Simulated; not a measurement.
# Calculations on K₁₆C

## 1. Relaxation

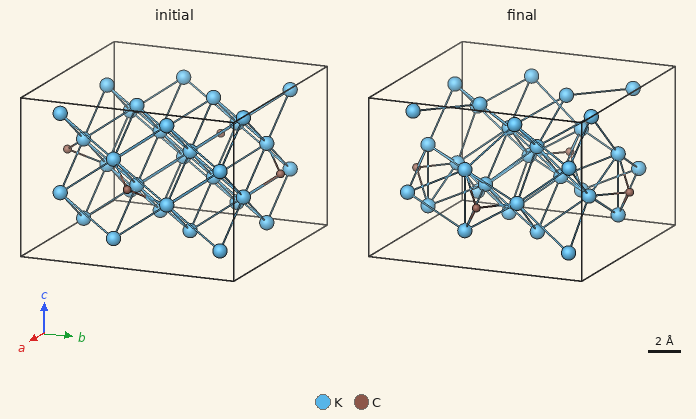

The structure of a defect cell of composition K16C before (left) and after (right) a relaxation, at one scale.

The picture is a ball-and-stick view of the larger cell on standard axes (2 times the calculation's cell) (origin shifted), seen slightly off an axis.

It is an interstitial C in bcc K. The run was meant to prepare an end point of a later path (interstitial hop) calculation, from a guessed geometry; whether the relaxed structure still is that end point isn't judged here.

All numbers below come from DFT LDA, scalar-relativistic, plane waves, PAW.

The input:
```yaml
crystal:
  lattice:
    - [10.46, 0.0, 0.0]
    - [0.0, 10.46, 0.0]
    - [0.0, 0.0, 10.46]
  atoms:
    - { symbol: K, position: [0.0, 0.0, 0.0] }
    - { symbol: K, position: [0.5, 0.0, 0.0] }
    - { symbol: K, position: [0.0, 0.5, 0.0] }
    - { symbol: K, position: [0.0, 0.0, 0.5] }
    - { symbol: K, position: [0.25, 0.25, 0.25] }
    - { symbol: K, position: [0.5, 0.5, 0.0] }
    - { symbol: K, position: [0.5, 0.0, 0.5] }
    - { symbol: K, position: [0.75, 0.25, 0.25] }
    - { symbol: K, position: [0.0, 0.5, 0.5] }
    - { symbol: K, position: [0.25, 0.75, 0.25] }
    - { symbol: K, position: [0.25, 0.25, 0.75] }
    - { symbol: K, position: [0.5, 0.5, 0.5] }
    - { symbol: K, position: [0.75, 0.75, 0.25] }
    - { symbol: K, position: [0.75, 0.25, 0.75] }
    - { symbol: K, position: [0.25, 0.75, 0.75] }
    - { symbol: K, position: [0.75, 0.75, 0.75] }
    - { symbol: C, position: [-0.0050703, 0.2441631, 0.1213119] }
basis:
  ecutwfc: 420.0
kpoints:
  mp_grid: { grid: [2, 2, 2] }
hamiltonian:
  xc: lda
scf:
  occupations: { method: gaussian, width: 0.1 }
  lower_state_search: "off"
relax:
  f_tol: 0.03
  max_steps: 60
  adjacent_minimum: "off"
```

Command:
```bash
dft run input.yaml --threads 4 --pin off --max-ram 10240MiB --backend cpu --events-out ev --progress --plain --runs-dir out
```

> What changed between the two?

After 10 geometry steps the energy has fallen by 0.977 eV per cell of the calculation. Largest force component: 0.43 eV/Å at the start, 0.025 eV/Å at the end. The largest move is that of C17, 1.21 Å along −c. By element the largest moves are C 1.21 Å, K 0.90 Å. The cell stays as it was. Among the contacts that change: K11–C17 4.712 → 2.840 Å, K14–C17 4.653 → 2.839 Å, K5–K8 5.230 → 4.010 Å, K11–K14 5.230 → 4.022 Å. New near contacts form, among them: K11–K14 (5.23 → 4.02 Å), K5–K11 (5.23 → 4.03 Å), K5–K8 (5.23 → 4.01 Å), K8–K14 (5.23 → 4.02 Å). Bond angles that change, for instance: K1–C17–K3 128.2° → 178.9°, K5–C17–K8 125.5° → 89.6°, K2–K11–K9 180.0° → 158.4°. Cost: 48 s on 4 threads of Intel(R) Xeon(R) 6975P-C (Granite Rapids) (shared host), peak memory 2.4 GiB.

## 2. Relaxation

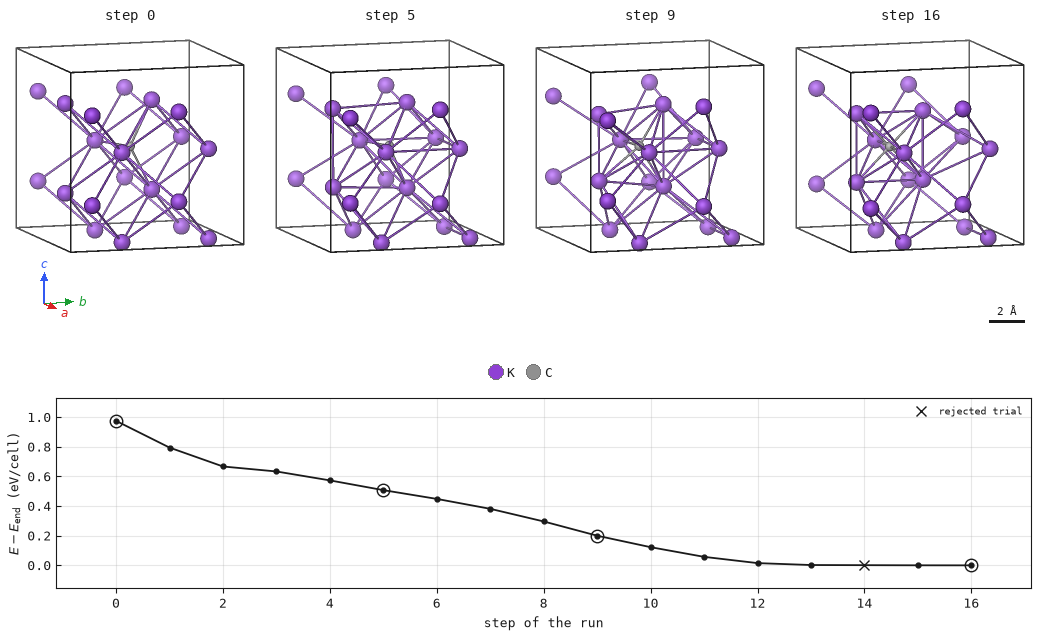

Frames of a relaxation of a defect cell of composition K16C, marked on the history of the run. The picture is a ball-and-stick view of the cell of the calculation (origin shifted), seen slightly off an axis.

It is an interstitial C in bcc K. The run was meant to prepare an end point of a later path (interstitial hop) calculation, from a guessed geometry; whether the relaxed structure still is that end point isn't judged here.

Computed with DFT LDA, scalar-relativistic, plane waves, PAW. (plane-wave cutoff 420 eV; k-point mesh 2 × 2 × 2; occupations gaussian; smearing width 0.1 eV; no spin polarisation; atoms relaxed in a fixed cell; force threshold 0.03 eV/Å; at most 60 steps)

### Describe the path.

The largest move is that of the C atom, 1.23 Å along −b. By element the largest moves are C 1.23 Å, K 0.92 Å. The cell stays as it was. Among the contacts that change: C–K 4.737 → 2.834 Å, C–K 4.686 → 2.835 Å, K–K 5.230 → 4.005 Å, K–K 5.230 → 4.565 Å. New near contacts form, among them: K–K (5.23 → 4.00 Å), K–K (5.23 → 4.01 Å). Among the angles between lasting bonds that change: K–C–K 127.0° → 179.9°, K–C–K 126.7° → 90.0°, K–K–K 180.0° → 158.5°. Over 15 accepted moves (16 points after the start) the energy falls by 0.975 eV per cell of the calculation. Largest force component: 0.43 eV/Å at the start, 0.0052 eV/Å at the end. The line search rejected the trial step at point 14 of the run, counted from 0. From step 0 to 5: a K atom moves most (0.59 Å), energy −0.468 eV per cell of the calculation. From step 5 to 9: the C atom moves most (0.61 Å), energy −0.308 eV per cell of the calculation. From step 9 to 16: K atoms move most (0.67 Å), energy −0.200 eV per cell of the calculation.

## 3. Path

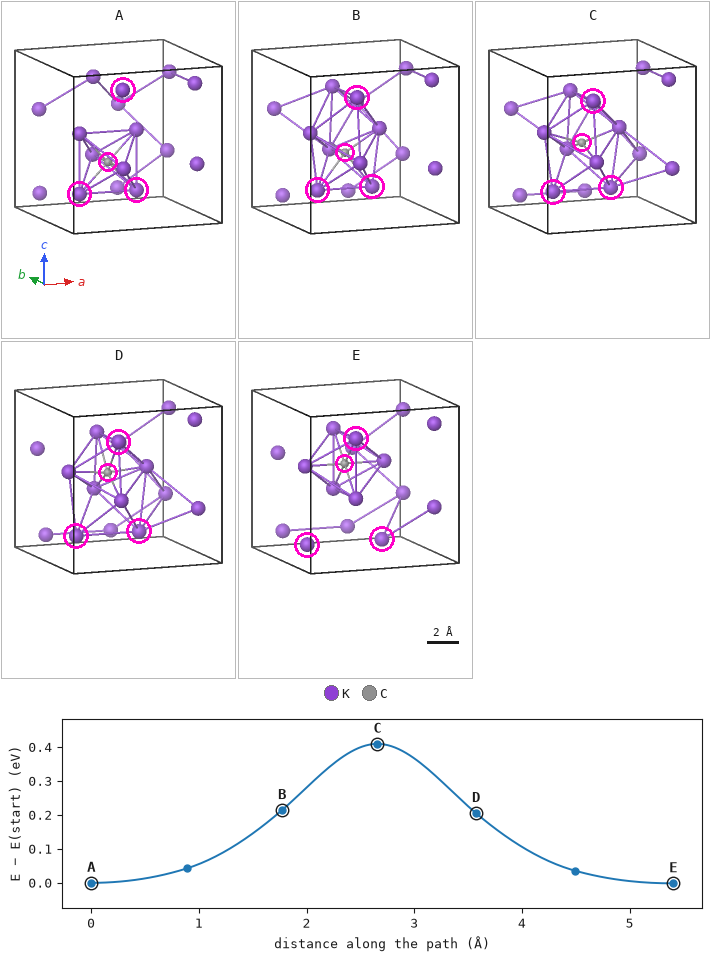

NEB run on K with an interstitial C (17 atoms in the cell). Images are numbered from 0 (start) to 6 (end). Frames A to E are images 0, 2, 3, 4, 6. A ball-and-stick model of the simulation cell (origin moved), seen slightly off an axis. The atoms that move most are ringed. Bonds to atoms that aren't drawn are left out.

Theory: DFT LDA, scalar-relativistic, plane waves, PAW. Run with plane-wave cutoff 420 eV; k-point mesh 2 × 2 × 2; Gaussian smearing 0.1 eV; 5 movable images; climbing image; force threshold 0.05 eV/Å; iteration limit 80; spring constant 2.0 eV/Å²; optimiser FIRE; starting path by straight interpolation.

Read off the barrier and say what moves.

Answer. The C atom travels furthest, 2.55 Å from end to end, along +c, on a straight line. At the highest image its nearest neighbour (K) is 2.78 Å away, against 2.78 Å at the start, and the surrounding atoms stand up to 0.57 Å off the mean of their end positions. The two ends have nearly the same energy, and the highest point, image 3, lies 0.41 eV above the start. The band converged in 28 iterations. The largest component of the band force went from 0.29 to 0.019 eV/Å. The climbing image converged on the top of the path. A check of its curvatures didn't confirm a first-order saddle.

The run took 17 min on 4 threads of Intel(R) Xeon(R) 6975P-C (Granite Rapids), on a shared host, peak memory 5.7 GiB.
